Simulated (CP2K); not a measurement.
# C4H8N2 (SMILES C/N=C\C=N\C): GFN1-xTB

What is the energy change on altering one bond length of C4H8N2 at GFN1-xTB? 

Program for the calculation: CP2K 2026.2.

4 further runs of the same task are left out: 3 that didn't finish, 1 set aside as unsound or not needed.

## 1. Starting point

C4H8N2: 14 atoms, total charge 0, spin state singlet. As SMILES, `C/N=C\C=N\C`. The shape comes from a force field and isn't a relaxed structure. This is one conformer, not always the lowest.

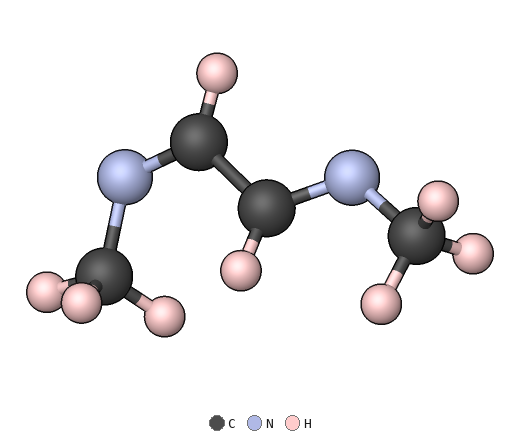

Viewed from a chosen angle; carbon dark grey, nitrogen light blue, hydrogen pink.

## 2. Energy and gradient at GFN1-xTB

Input file qs.inp:

```
&GLOBAL
  PROJECT qs
  RUN_TYPE ENERGY_FORCE
  PRINT_LEVEL MEDIUM
&END

&FORCE_EVAL
  METHOD QUICKSTEP
  &DFT
    CHARGE 0
    MULTIPLICITY 1
    &QS
      METHOD XTB
      EPS_DEFAULT 1.0E-10
      &XTB
        GFN_TYPE 1
        CHECK_ATOMIC_CHARGES F
      &END
    &END
    &POISSON
      PERIODIC NONE
      POISSON_SOLVER ANALYTIC
    &END
    &SCF
      SCF_GUESS ATOMIC
      EPS_SCF 1.0E-06
      MAX_SCF 80
      ADDED_MOS 8
      &DIAGONALIZATION
        ALGORITHM STANDARD
      &END
      &MIXING
        METHOD BROYDEN_MIXING
        ALPHA 0.4
        NBUFFER 8
      &END
      &SMEAR ON
        METHOD FERMI_DIRAC
        ELECTRONIC_TEMPERATURE [K] 300
      &END
    &END
    # extra output
    &PRINT
      &MOMENTS
        PERIODIC F
        REFERENCE COM
        MAX_MOMENT 1
      &END
      &MO ON
        ENERGIES T
        OCCUPATION_NUMBERS T
        NDIGITS 6
        &EACH
          QS_SCF 0
        &END
        ADD_LAST NUMERIC
      &END
      &HIRSHFELD OFF
      &END
    &END
  &END
  # atoms, cell and kinds
  &SUBSYS
    &CELL
      ABC [angstrom] 11.5 12.2 14.2
      PERIODIC NONE
    &END
    &COORD
      SCALED T
      C    0.47185652   0.41187295   0.65583451
      N    0.53785652   0.44358607   0.57300352
      C    0.49087391   0.51752869   0.51836268
      C    0.56634348   0.55297131   0.43329930
      N    0.51529130   0.59199590   0.35683451
      C    0.38950000   0.60527459   0.35136972
      H    0.51683913   0.43778279   0.71962324
      H    0.45600435   0.32838115   0.65548944
      H    0.38299565   0.45749590   0.65959507
      H    0.41029130   0.55911885   0.53320070
      H    0.65389130   0.54102869   0.44036972
      H    0.34610870   0.52788115   0.36892606
      H    0.35367391   0.67161885   0.39644014
      H    0.36420435   0.62711885   0.28037676
    &END
  &END
  &PRINT
    &FORCES ON
    &END
  &END
&END
```

On the command line:

```sh
$ OMP_NUM_THREADS=1 cp2k.psmp -i qs.inp > qs.out 2>&1
```

Log:

```text
CP2K| version string:                                       CP2K version 2026.2
 CP2K| Input file name                                                    qs.inp

 GLOBAL| Basis set file name                                           BASIS_SET
 GLOBAL| Potential file name                                           POTENTIAL
 GLOBAL| Coordinate file name                                      __STD_INPUT__
 GLOBAL| Method name                                                        CP2K
 GLOBAL| Project name                                                         qs
 GLOBAL| Run type                                                   ENERGY_FORCE
 GLOBAL| FFT library                                                       FFTW3
 GLOBAL| Diagonalization library                                       ScaLAPACK
 GLOBAL| Global print level                                               MEDIUM
 GLOBAL| Total number of message passing processes                             1
 GLOBAL| Number of threads for this process                                    1
 GLOBAL| CPU model name                                 Intel(R) Xeon(R) 6975P-C

 CELL| Volume [angstrom^3]:                                          1992.260000
 CELL| Vector a [angstrom]:      11.500     0.000     0.000   |a| =    11.500000
 CELL| Vector b [angstrom]:       0.000    12.200     0.000   |b| =    12.200000
 CELL| Vector c [angstrom]:       0.000     0.000    14.200   |c| =    14.200000
 CELL| Angle (b,c), alpha [degree]:                                    90.000000
 CELL| Angle (a,c), beta  [degree]:                                    90.000000
 CELL| Angle (a,b), gamma [degree]:                                    90.000000
 CELL| Numerically orthorhombic:                                             YES
 CELL| Periodicity                                                          NONE

 GENERATE|  Preliminary Number of Bonds generated:                             0
 GENERATE|  Achieved consistency in connectivity generation.

 xTB| Parameter file                                             xTB1_parameters
 xTB| Basis expansion STO-NG                                                   6
 xTB| Basis expansion STO-NG for Hydrogen                                      4
 xTB| Repulsive pair potential accuracy                               0.1000E-09
 xTB| Repulsive enhancement factor                                      0.000000
 xTB| Halogen interaction potential                                            T
 xTB| Halogen interaction potential cutoff radius                         20.000
 xTB| Nonbonded interactions                                                   F
 xTB| vdW potential type:                                              DFTD3(BJ)
 xTB| D3 Dispersion: Parameter                                         dftd3.dat
 xTB| Huckel constants ks kp kd                        1.850     2.250     2.000
 xTB| Huckel constants ksp k2sh                                  2.080     2.850
 xTB| Mataga-Nishimoto exponent                                            2.000
 xTB| Repulsion potential exponent                                         1.500
 xTB| Coordination number scaling kcn(s) kcn(p) kc     0.006    -0.003    -0.005
 xTB| Electronegativity scaling                                           -0.007
 xTB| Halogen potential scaling kxr kx2                          1.300     0.440
 xTB| SCC mixer:                                                       AUTO
 xTB| tblite accuracy:                                                 1.000E+00
 xTB| tblite SCC mixer damping:                                            0.400
 xTB| tblite SCC mixer iterations:                                           250
 xTB| tblite SCC mixer memory:                                               250
 xTB| tblite SCC mixer solver:                                         GVD
 xTB| tblite SCC mixer omega0:                                         1.000E-02
 xTB| tblite SCC mixer min weight:                                     1.000E+00
 xTB| tblite SCC mixer max weight:                                     1.000E+05
 xTB| tblite SCC mixer weight factor:                                  1.000E-02

 vdW POTENTIAL|                                                   Pair Potential
 vdW POTENTIAL|          DFT-D3 (Version 3.1)
 vdW POTENTIAL|          Potential Form: S. Grimme et al, JCP 132: 154104 (2010)
 vdW POTENTIAL|          BJ Damping: S. Grimme et al, JCC 32: 1456 (2011)
 vdW POTENTIAL|          Cutoff Radius [Bohr]:                             15.00
 vdW POTENTIAL|          s6 Scaling Factor:                               1.0000
 vdW POTENTIAL|          a1 Damping Factor:                               0.6300
 vdW POTENTIAL|          s8 Scaling Factor:                               2.4000
 vdW POTENTIAL|          a2 Damping Factor:                               5.0000
 vdW POTENTIAL|          Cutoff for CN calculation:                   0.1000E-05

 ATOMIC KIND INFORMATION

  1. Atomic kind: C                                     Number of atoms:       4

     Orbital Basis Set                                             Carbon_STO-6G

       Number of orbital shell sets:                                           2
       Number of orbital shells:                                               2
       Number of primitive Cartesian functions:                               12
       Number of Cartesian basis functions:                                    4
       Number of spherical basis functions:                                    4
       Norm type:                                                              2

[... 106 lines left out ...]
  Step     Update method      Time    Convergence         Total energy    Change
[... 47 lines left out ...]
  *** SCF run converged in    45 steps ***

  Core Hamiltonian energy:                                    -19.32305979459705
  Repulsive potential energy:                                   0.23339558982049
  Electronic energy:                                            0.02778238083504
  DFTB3 3rd order energy:                                       0.00008485534389
  Dispersion energy:                                           -0.00455408813580
  Correction for halogen bonding:                               0.00000000000000
  Electronic entropic energy:                                  -0.00000000000000
  Fermi energy:                                                -0.34536332095371

  Total energy:                                               -19.06635105673342
  Total energy (extrapolated to T->0):                        -19.06635105673342

 MULLIKEN POPULATION ANALYSIS

  # Atom   Element   Kind        Atomic population                    Net charge
       1     C          1                 3.937474                      0.062526
       3     C          1                 3.874618                      0.125382
       4     C          1                 3.863858                      0.136142
[... 10 lines of this table left out ...]
      14     H          3                 0.971094                      0.028906
 # Total charge                          34.000000                     -0.000000

 TB_DIPOLE| Dipole type                                             non-periodic
 TB_DIPOLE| Ref. Point [Bohr]      10.67122484      11.99399182      12.96333259
 TB_DIPOLE| Moment [a.u.]          -0.58650304       0.04997420       0.45930015
 TB_DIPOLE| Moment [Debye]         -1.49074190       0.12702174       1.16742443
 TB_DIPOLE| Derivative [a.u.]       0.00000000       0.00000000       0.00000000

 MO| EIGENVALUES AND OCCUPATION NUMBERS
 MO|
 MO|  Index      Eigenvalue [a.u.]        Eigenvalue [eV]             Occupation
 MO|      1              -0.755879             -20.568501               2.000000
 MO|      2              -0.749321             -20.390050               2.000000
 MO|      3              -0.649390             -17.670811               2.000000
[... 21 lines of this table left out ...]
 MO|     25              -0.070684              -1.923405               0.000000
 MO| Sum:                                                              34.000000
 MO| E(Fermi):           -0.345363 a.u.         -9.397814 eV
 MO| Band gap:            0.099243 a.u.          2.700548 eV

 ENERGY| Total FORCE_EVAL ( QS ) energy [hartree]            -19.066351188287932

 FORCES| Atomic forces [hartree/bohr]
 FORCES|   Atom     x               y               z               |f|
 FORCES|      1 -2.79513031E-02  6.07231286E-02  5.99604883E-04   6.68500802E-02
 FORCES|      2 -2.38347995E-02  2.75367186E-02 -1.57095248E-02   3.96630522E-02
 FORCES|      3  6.00708319E-02 -2.02566011E-02 -2.24950623E-03   6.34341786E-02
[... 11 lines of this table left out ...]
 FORCES| Sum    -3.59955121E-16  2.29240997E-16  1.47451495E-17
 FORCES| Total atomic force                                       4.27008833E-16

 MEMORY| Estimated peak process memory [MiB]                                 201

 -------------------------------------------------------------------------------
 ----                             MULTIGRID INFO                            ----
 -------------------------------------------------------------------------------
 total grid count     :          1640              cutoff [a.u.]            1.00

 -------------------------------------------------------------------------------
 -                                                                             -
 -                                T I M I N G                                  -
 -                                                                             -
 -------------------------------------------------------------------------------
 SUBROUTINE                       CALLS  ASD         SELF TIME        TOTAL TIME
                                MAXIMUM       AVERAGE  MAXIMUM  AVERAGE  MAXIMUM
 CP2K                                 1  1.0    0.005    0.005    0.116    0.116
 qs_forces                            1  2.0    0.000    0.000    0.062    0.062
 qs_energies                          1  3.0    0.000    0.000    0.060    0.060
 scf_env_do_scf                       1  4.0    0.000    0.000    0.056    0.056
 scf_env_do_scf_inner_loop           45  5.0    0.002    0.002    0.056    0.056
 qs_init_subsys                       1  2.0    0.001    0.001    0.048    0.048
 qs_scf_new_mos                      45  6.0    0.000    0.000    0.043    0.043
 qs_dispersion_pairpot_init           1  3.0    0.043    0.043    0.043    0.043
 cp_dbcsr_plus_fm_fm_t               47  8.0    0.000    0.000    0.024    0.024
 calculate_dm_sparse                 46  7.0    0.000    0.000    0.023    0.023
 dbcsr_multiply_generic              47  9.0    0.001    0.001    0.018    0.018
 eigensolver                         46  7.0    0.002    0.002    0.013    0.013
 cp_fm_syevd                         46  8.0    0.000    0.000    0.009    0.009
 make_m2s                            94 10.0    0.001    0.001    0.009    0.009
 qs_ks_update_qs_env                 45  6.0    0.000    0.000    0.008    0.008
 -------------------------------------------------------------------------------

 -------------------------------------------------------------------------------
```

Run time: 1 s. Hardware: 1 thread of Intel Xeon 6975P-C (Granite Rapids), shared host; peak memory 0.19 GiB.

(Part 1 of 2 ends here.)
